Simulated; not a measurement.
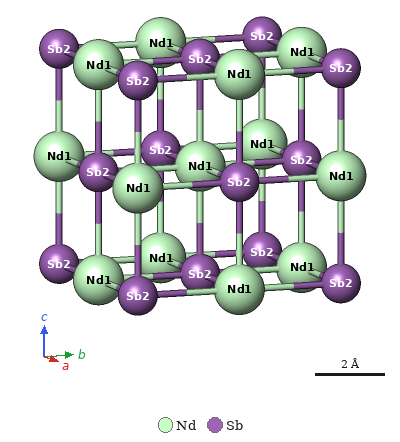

The structure as given in the input (ball-and-stick view of the cell 4 times as large as that of the calculation, set on its symmetry axes, seen slightly off an axis; atoms are numbered from 1 in the order of the input). An atom can appear more than once, as a periodic image. Near neighbours in the periodic cell (some may lie outside the picture): Nd has 6 Sb at 3.16 Å; Sb has 6 Nd at 3.16 Å.

## NdSb: single-point calculation

- system: NdSb (Fm-3m, 2 atoms in the cell)
- method: DFT PBE+U, scalar-relativistic, plane waves, PAW, Ueff = 6 eV on Nd f, no spin polarisation

It belongs to a series of runs on one base structure; here: no spin polarisation. Figures and captions count atoms from 1; the log counts them from 0 in places.

**Input**
```yaml
crystal:
  lattice:
    - [0.0, 3.1649994301, 3.1649994301]
    - [3.1649994301, 0.0, 3.1649994301]
    - [3.1649994301, 3.1649994301, 0.0]
  atoms:
    - { symbol: Nd, position: [0.5, 0.5, 0.5] }
    - { symbol: Sb, position: [0.0, 0.0, 0.0] }
basis:
  ecutwfc: 420
  ecutrho_ratio: 4
kpoints:
  mp_grid: { grid: [8, 8, 8] }
hamiltonian:
  xc: pbe
  hubbard: { sites: [{ species: Nd, l: f, u_eff: 6.0 }] }
scf:
  occupations: { method: gaussian, width: 0.05 }
output:
  forces: true
  stress: true
  eigenvalues: true
  populations: true
  hubbard: { sites: [{ species: Nd, l: f }] }
```

Machine: 4 threads of Arm Neoverse V1, 24 GiB of memory available, shared host.

Launched with:
```bash
dft run input.yaml --threads 4 --pin off --max-ram 9216MiB --backend cpu --events-out ev --progress --plain --runs-dir out
```

**What the program printed**
```
Nd: projections on atomic orbitals take those of the free atom [Kr 4d10] 4f4 5s2 5p6 5d0 6s2, of charge +0.00 (hamiltonian.pseudopotentials.projection_atoms); the dataset's partial waves leave at most 1.1e-3 of an orbital's norm unspanned inside its sphere
Sb: projections on atomic orbitals take those of the free atom [Kr] 4d10 5s2 5p3, of charge +0.00 (hamiltonian.pseudopotentials.projection_atoms); the dataset's partial waves leave at most 3.6e-6 of an orbital's norm unspanned inside its sphere
band count auto-derived: 23, from the close of a first SCF at 19 (N_el = 29.0; filled up to band 15; 19 by the electrons, moments and atoms)
Engine: dft, aarch64-unknown-linux-gnu
Pseudopotentials: kind: paw
Pseudopotential: Nd, paw, valence charge 14, recommended cutoff 420 eV (normal), Nd.paw
Pseudopotential: Sb, paw, valence charge 15, recommended cutoff 420 eV (normal), Sb.paw
Functional definition: PBE
  parameter kappa = 0.804
  parameter beta = 0.06672455060314922
  exchange = pbe_x(kappa = kappa, mu = beta*pi^2/3)
  correlation = pbe_c(beta = beta)
Crystal: 2 atoms, lattice volume = 63.409 Å³
Basis set: ecut = 420 eV, 1243 PW (Γ), exchange–correlation on 60×60×60 points (8 copies of the dense FFT grid, shifted against one another)
Bands: 19, of which v1, the nominal top of the filled ones, is band 15 counted from 1 (14 counted from 0)
Symmetry: 48 space group operations
Space group: Fm-3m (ITA 225), of the structure as read, at distance tolerance 4.0e-5 Å
k-points: 29 of 512
Non-local potential: Nd, projectors of the file, l = 0: 3, l = 1: 2, l = 2: 2, l = 3: 3
Non-local potential: Sb, projectors of the file, l = 0: 2, l = 1: 2, l = 2: 2, l = 3: 2
PAW form: soft (Blöchl's): semilocal exchange-correlation on the pseudo side does not see the compensation charge
PAW one-centre angular grid: Nd, 590 points (default); XC on 64 Gauss nodes
PAW one-centre angular grid: Sb, 590 points (default); XC on 64 Gauss nodes
Initial density: superposition of atomic densities (chi_scale 0.1, normalization cell, long waves kept (reshape's long-wave potential 0.00 eV rms))
Initial wavefunctions: pseudopotential atomic-orbital guess
Functional: x = pbe(κ = 0.804, μ = 0.2195149727645171), c = pbe(β = 0.06672455060314922)
SCF iter   1: F=—  HF=-13808.533275 eV  |F-HF|=—  |Δ(HF+E_count)|=         —  Δρ=3.76e-2  dr2=1.78e0  ethr=3.10e-3  ⟨swp⟩=5.7  Hψ=2265  notcnv=0
preconditioner: auto → Kerker (q_TF=auto, 2.395 Å⁻¹)  [metal: Δε(μ)=0.005 eV  Ē_g=2.560 eV  σ=0.050 eV  W_gap=0.05  n_scr=14 (ndim 8)  ℏωp=15.5 eV  f_vac=0.000  D(μ)=69.09/eV (n_scr^D=2974)]
SCF iter   2: F=—  HF=-13808.509260 eV  |F-HF|=—  |Δ(HF+E_count)|=   2.40e-2  Δρ=5.97e-2  dr2=1.57e0  ethr=3.10e-3  ⟨swp⟩=2.7  Hψ=1266  notcnv=0
SCF iter   3: F=—  HF=-13808.988268 eV  |F-HF|=—  |Δ(HF+E_count)|=   4.79e-1  Δρ=4.06e-2  dr2=9.94e-1  ethr=3.10e-3  ⟨swp⟩=2.5  Hψ=975  notcnv=0
SCF iter   4: F=—  HF=-13809.941817 eV  |F-HF|=—  |Δ(HF+E_count)|=   9.54e-1  Δρ=4.04e-2  dr2=1.09e0  ethr=3.10e-3  ⟨swp⟩=2.2  Hψ=924  notcnv=0  defer=3
SCF iter   5: F=—  HF=-13810.524953 eV  |F-HF|=—  |Δ(HF+E_count)|=   5.83e-1  Δρ=2.13e-2  dr2=2.91e-1  ethr=3.10e-3  ⟨swp⟩=3.6  Hψ=1381  notcnv=0  defer=5
SCF iter   6: F=—  HF=-13810.591872 eV  |F-HF|=—  |Δ(HF+E_count)|=   6.69e-2  Δρ=4.48e-3  dr2=1.31e-2  ethr=1.00e-3  ⟨swp⟩=3.8  Hψ=1198  notcnv=0  defer=5
SCF iter   7: F=—  HF=-13810.596457 eV  |F-HF|=—  |Δ(HF+E_count)|=   4.58e-3  Δρ=1.81e-3  dr2=7.07e-4  ethr=4.53e-5  ⟨swp⟩=2.1  Hψ=792  notcnv=0  defer=5
SCF iter   8: F=—  HF=-13810.604468 eV  |F-HF|=—  |Δ(HF+E_count)|=   8.01e-3  Δρ=1.65e-3  dr2=1.96e-3  ethr=2.44e-6  ⟨swp⟩=2.8  Hψ=1091  notcnv=0  defer=5
SCF iter   9: F=—  HF=-13810.605222 eV  |F-HF|=—  |Δ(HF+E_count)|=   7.55e-4  Δρ=2.10e-4  dr2=1.94e-5  ethr=2.44e-6  ⟨swp⟩=2.7  Hψ=1074  notcnv=0  defer=5
SCF iter  10: F=—  HF=-13810.605256 eV  |F-HF|=—  |Δ(HF+E_count)|=   3.37e-5  Δρ=3.28e-5  dr2=6.19e-7  ethr=6.68e-8  ⟨swp⟩=2.0  Hψ=987  notcnv=0  defer=5
SCF iter  11: F=—  HF=-13810.605256 eV  |F-HF|=—  |Δ(HF+E_count)|=   2.14e-7  Δρ=2.42e-5  dr2=4.16e-7  ethr=2.14e-9  ⟨swp⟩=2.1  Hψ=710  notcnv=0  defer=5
SCF iter  12: F=-13810.605256 eV  HF=-13810.605256 eV  |F-HF|=3.22e-10  |Δ(HF+E_count)|=   2.58e-8  Δρ=6.90e-7  dr2=2.52e-10  ethr=3.45e-10  ⟨swp⟩=6.8  Hψ=2920  notcnv=0
SCF 1, on 19 bands, converged in 12 iterations: F = -13810.605256 eV; the run's SCF on all bands comes behind
  greatest PAW one-centre occupation: 0.995 electrons in one spin orbital (limit 2), on the Sb atom at site 1 (counted from 0), in its partial waves of l = 2
The result of the SCF on 19 bands, without a stress, told ahead of the SCF on all bands, whose result is the run's:
SCF converged after 12 iterations
Free energy (F): -13810.605256 eV
Harris-Foulkes:  -13810.605256 eV  (|F-HF|=3.22e-10)
Internal energy: -13810.568345 eV  (E = F + TS)
E sigma→0 (E₀):  -13810.586801 eV
Entropy (-TS):   -0.036911 eV (-18.456 meV/atom)
Fermi energy:    10.668280 eV
--- Per-component energies (eV) ---
  E_band       = -179.563023
  E_kinetic    = 570.317627
  E_local      = -2375.285359  (includes V_loc(G=0)·N_el)
  E_nonlocal   = 407.444469
  E_hartree    = 1039.132029
  E_xc         = -364.550240
  E_vxc        = -340.813406  (∫ρ·V_xc dr)
  E_hubbard    = 4.495150  (on-site DFT+U / exact-exchange correction)
  E_vhub       = -1.146398  (the Hubbard potential's part of the band-sum identity)
  E_paw        = -10376.076842  (= ΣΔE_a)
  E_vpaw       = -518.344601  (= ΣTr[D̂ρ^β])
  E_aug_tail   = -0.000001  (compensation charges beyond the density's cutoff)
  E_ewald      = -2716.045178
  E_smearing   = -0.036911  (= −TS)
  E_closure    = 0.000000  (closes the sum)
  Σ components = -13810.605256   (vs F -13810.605256, Δ=0.00e0)
--- Forces (eV/Å), atoms counted from 1 ---
  atom   1  Nd     0.00000000    -0.00000000     0.00000000
  atom   2  Sb    -0.00000000     0.00000000    -0.00000000
  max |Σ_I F_I| component: 6.92e-29 eV/Å
--- Band table (eV; the first three rows and the last of 29) ---
  k-point 0: bands = ["-26.2969", "-17.2009", "-17.2009", "-17.1725", "-17.1725", "-17.1725", "-7.5066", "-7.5066", "-7.5066", "1.3389", "10.0273", "10.0273", "10.0273", "12.0490", "12.0490", "12.0490", "12.3425", "12.3425", "12.3425"]
  k-point 1: bands = ["-26.2952", "-17.2014", "-17.2014", "-17.1724", "-17.1721", "-17.1721", "-7.5458", "-7.5066", "-7.5066", "1.5094", "9.6790", "9.9171", "9.9171", "11.1843", "11.4028", "11.4028", "12.3532", "12.3532", "12.7130"]
  k-point 2: bands = ["-26.2911", "-17.2025", "-17.2025", "-17.1721", "-17.1712", "-17.1712", "-7.6375", "-7.5065", "-7.5065", "1.9588", "8.6019", "9.5645", "9.5645", "10.7405", "10.8691", "10.8691", "12.8843", "12.8843", "12.9735"]
  k-point 28: bands = ["-26.2817", "-17.2021", "-17.1966", "-17.1710", "-17.1710", "-17.1682", "-7.6402", "-7.6402", "-7.5855", "2.4078", "8.8396", "8.9904", "8.9904", "10.6043", "10.6043", "10.6748", "13.3131", "13.3131", "13.3906"]
Bands: 23, of which v1, the nominal top of the filled ones, is band 15 counted from 1 (14 counted from 0)
Initial density: handed on by an earlier stage of this run
iter 1 solved again at ethr=2.79e-7 eV; its pass at ethr=3.10e-3 eV (dr2=8.10e-5 eV) is discarded
SCF iter   1: F=—  HF=-13810.605256 eV  |F-HF|=—  |Δ(HF+E_count)|=         —  Δρ=1.96e-6  dr2=2.78e-9  ethr=2.79e-7  ⟨swp⟩=3.0  Hψ=4573  notcnv=0
eigensolver tolerance schedule: the retry pair's looser diagonalisation over-reported the residual by 29148.01 of it (diagonalisation noise at an unbounded share of the residual, at the tolerance the schedule requests for it); recorded, not acted on — ethr = c·dr2/N_el stays at c = 1.0e-1
preconditioner: auto → Kerker (q_TF=auto, 2.395 Å⁻¹)  [metal: Δε(μ)=0.003 eV  Ē_g=10.519 eV  σ=0.050 eV  W_gap=0.04  n_scr=14 (ndim 8)  ℏωp=19.2 eV  f_vac=0.000  D(μ)=29.53/eV (n_scr^D=868)]
SCF iter   2: F=-13810.605256 eV  HF=-13810.605256 eV  |F-HF|=1.45e-8  |Δ(HF+E_count)|=   1.49e-7  Δρ=4.27e-6  dr2=1.29e-8  ethr=9.58e-12  ⟨swp⟩=7.2  Hψ=3203  notcnv=0
SCF 2 converged in 2 iterations: F = -13810.605256 eV  dr2 = 1.29e-8
```

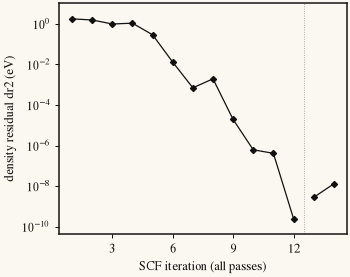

Convergence of the self-consistent field: density residual dr2 against the SCF iteration. The dotted line parts a first SCF on fewer bands from the closing SCF on all bands, which starts from the first one's density. The passes take 12 and 2 iterations.

```
SCF converged after 14 iterations (12 of them on 19 bands)
Free energy (F): -13810.605256 eV
Harris-Foulkes:  -13810.605256 eV  (|F-HF|=1.45e-8)
Internal energy: -13810.568345 eV  (E = F + TS)
E sigma→0 (E₀):  -13810.586801 eV
Entropy (-TS):   -0.036911 eV (-18.456 meV/atom)
Fermi energy:    10.668320 eV
--- Per-component energies (eV) ---
  E_band       = -179.563277
  E_kinetic    = 570.317479
  E_local      = -2375.282818  (includes V_loc(G=0)·N_el)
  E_nonlocal   = 407.443205
  E_hartree    = 1039.130419
  E_xc         = -364.550402
  E_vxc        = -340.813624  (∫ρ·V_xc dr)
  E_hubbard    = 4.495161  (on-site DFT+U / exact-exchange correction)
  E_vhub       = -1.146406  (the Hubbard potential's part of the band-sum identity)
  E_paw        = -10376.076210  (= ΣΔE_a)
  E_vpaw       = -518.343973  (= ΣTr[D̂ρ^β])
  E_aug_tail   = -0.000001  (compensation charges beyond the density's cutoff)
  E_ewald      = -2716.045178
  E_smearing   = -0.036911  (= −TS)
  E_closure    = -0.000000  (closes the sum)
  Σ components = -13810.605256   (vs F -13810.605256, Δ=0.00e0)
--- Forces (eV/Å), atoms counted from 1 ---
  atom   1  Nd     0.00000000    -0.00000000    -0.00000000
  atom   2  Sb    -0.00000000    -0.00000000     0.00000000
  max |Σ_I F_I| component: 5.03e-29 eV/Å
--- Stress (GPa, compression-positive) ---
        0.615183       0.000000      -0.000000
       -0.000000       0.615183       0.000000
       -0.000000      -0.000000       0.615183
  P = ⅓ Tr σ = 0.6152 GPa (6.152 kbar)
--- Band table (eV; the first three rows and the last of 29) ---
  k-point 0: bands = ["-26.2968", "-17.2009", "-17.2009", "-17.1725", "-17.1725", "-17.1725", "-7.5066", "-7.5066", "-7.5066", "1.3389", "10.0273", "10.0273", "10.0273", "12.0490", "12.0490", "12.0490", "12.3425", "12.3425", "12.3425", "12.8450", "12.8450", "13.2662", "13.9020"]
  k-point 1: bands = ["-26.2951", "-17.2014", "-17.2014", "-17.1724", "-17.1721", "-17.1721", "-7.5458", "-7.5066", "-7.5066", "1.5094", "9.6790", "9.9171", "9.9171", "11.1843", "11.4028", "11.4028", "12.3532", "12.3532", "12.7130", "13.3006", "13.8948", "13.8948", "13.9028"]
  k-point 2: bands = ["-26.2911", "-17.2025", "-17.2025", "-17.1722", "-17.1712", "-17.1712", "-7.6375", "-7.5064", "-7.5064", "1.9588", "8.6019", "9.5645", "9.5645", "10.7405", "10.8691", "10.8691", "12.8843", "12.8843", "12.9735", "13.3717", "13.8954", "13.8954", "13.9047"]
  k-point 28: bands = ["-26.2817", "-17.2021", "-17.1966", "-17.1710", "-17.1710", "-17.1683", "-7.6401", "-7.6401", "-7.5855", "2.4078", "8.8396", "8.9904", "8.9904", "10.6043", "10.6043", "10.6749", "13.3131", "13.3131", "13.3906", "13.8679", "13.9971", "13.9971", "14.4352"]
Occupation matrices written to [file]
--- Löwdin populations: 2 sites ---
  site symbol       q [e]
     0     Nd     14.1067
     1     Sb     14.8607
  spilling = 0.001124 (of n_electrons = 29.000000)
--- Occupation matrices: 1 shell (run DFT+U table (all-electron-ortho-atomic); ε = 2.00e-2, under-converged) ---
  Nd0 f_4F: site group Oh (m-3m)
  Nd0 f_4F -      Tr n = 1.6894  λ = 0.001 0.003 0.003 0.003 0.560 0.560 0.560  [4× z(x2-y2) 0.25 (T2u 0.75) T2u(0.75) | 3× z3 0.33 (T1u 1.00) T1u(1.00)]
  Tr n, λ and their labels are of the run-group-symmetrised matrices; stabiliser: 96 of 96 elements of G0×{1,Θ} (closed), max defect 2.3e-15 at τ = 4.4e-3
```

**File populations.tsv**
```
# site	symbol	l	j	q
# orbitals = lowdin
# n_electrons = 29.000000
# spilling = 0.001124
# projection_atom_Nd: [Kr 4d10] 4f4 5s2 5p6 5d0 6s2
# projection_atom_Sb: [Kr] 4d10 5s2 5p3
0	Nd	0_5S	-	1.944269
0	Nd	0_6S	-	0.454868
0	Nd	1_5P	-	5.979095
0	Nd	2_5D	-	2.318490
0	Nd	3_4F	-	3.409951
1	Sb	0_5S	-	1.435063
1	Sb	1_5P	-	3.435120
1	Sb	2_4D	-	9.990541
```

**Key numbers**

```csv
quantity,value
outcome,converged
space group (tolerance 0.01 Å),Fm-3m (225)
electrons treated,29
free energy,−13810.6053 eV
Fermi energy,10.668 eV
gap on the k-point mesh,none (metallic)
pressure,0.62 GPa
largest force (length of the vector),under 0.001 eV/Å
wall time,2.9 s (CPU time 9.3 s)
peak memory,0.41 GiB
```

The f shell of Nd is treated without spin polarisation or localised f states, so volume, moduli and energies can differ much from those of the real material. DFT+U on an f shell has many self-consistent states, and spin–orbit coupling is left out here.
